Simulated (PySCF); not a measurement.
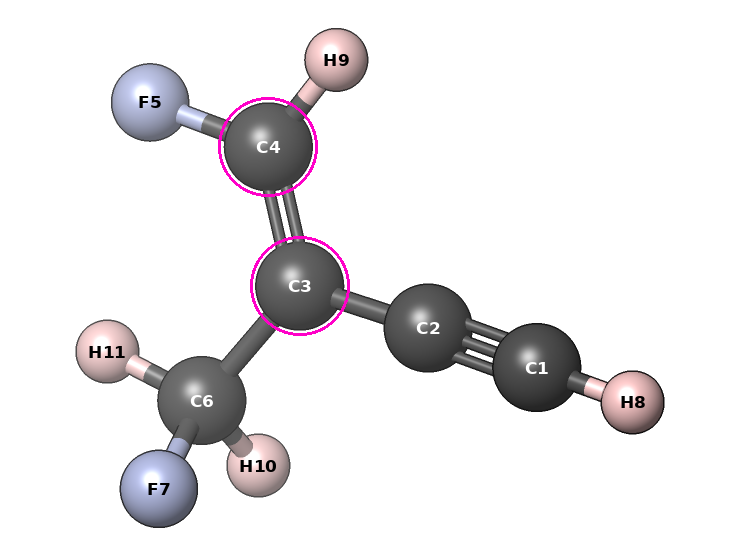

Depth is shown by fading: the farther an atom, the more it takes the colour of the background. Circles mark the stereogenic atoms. The geometry was computed by an optimisation with PBE0-D3(BJ)/def2-SVP. No frequency run is at hand to confirm it as a minimum.

Question: Give the R/S and E/Z labels.

Answer: C3=C4: Z.

Question: Write the isomeric SMILES.

Answer: C#C/C(=C/F)CF

The PBE0-D3(BJ)/def2-SVP geometry optimisation behind this (11 atoms in its input) needed 41 s of wall time on one thread of Arm Neoverse V1, with a peak memory of 0.51 GiB. The host was shared with other jobs.
